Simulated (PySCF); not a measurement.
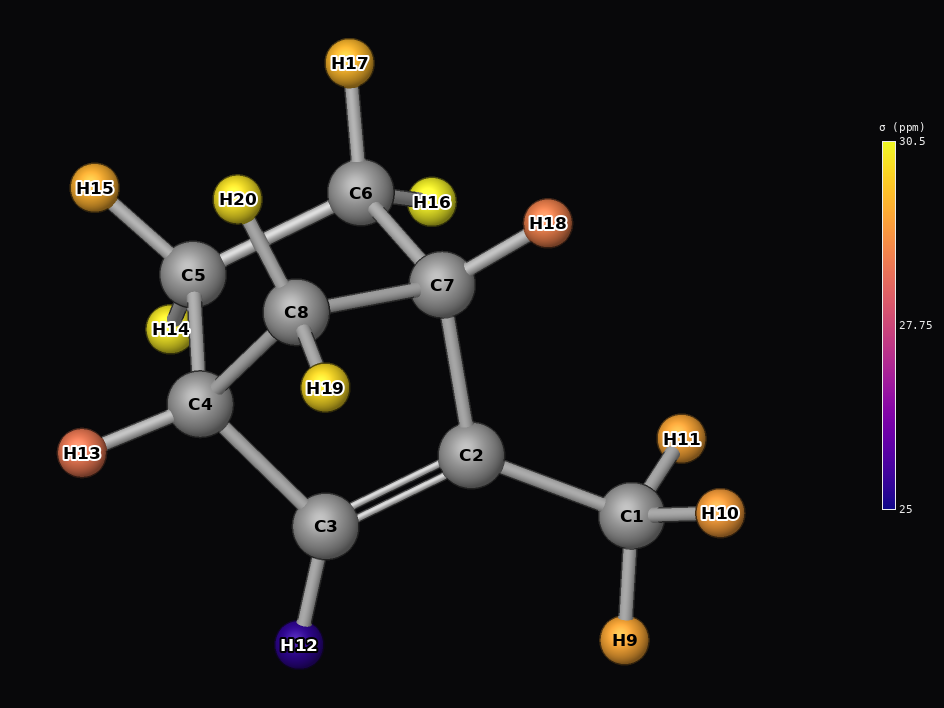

Atoms are coloured by their isotropic NMR shieldings (H only, the others grey). The geometry was computed by an optimisation with PBE0-D3(BJ)/def2-SVP. No frequency run is at hand to confirm it as a minimum. Level of theory: GIAO PBE0/pcSseg-1 NMR shielding, non-relativistic, IEF-PCM acetonitrile (PySCF 2.14.0).

Give the isotropic NMR shieldings of the H atoms atom by atom.

```json
{"atom": "H9", "σ (ppm)": "29.41"}
{"atom": "H10", "σ (ppm)": "29.28"}
{"atom": "H11", "σ (ppm)": "29.39"}
{"atom": "H12", "σ (ppm)": "25.34"}
{"atom": "H13", "σ (ppm)": "28.65"}
{"atom": "H14", "σ (ppm)": "30.30"}
{"atom": "H15", "σ (ppm)": "29.55"}
{"atom": "H16", "σ (ppm)": "30.38"}
{"atom": "H17", "σ (ppm)": "29.65"}
{"atom": "H18", "σ (ppm)": "28.81"}
{"atom": "H19", "σ (ppm)": "30.10"}
{"atom": "H20", "σ (ppm)": "30.22"}
```

Cost: the PBE0/pcSseg-1 NMR shielding run behind this (20 atoms in its input) needed 31 s of wall time on one thread of Arm Neoverse V1, with a peak memory of 1.1 GiB. The host was shared with other jobs, which can slow a run.
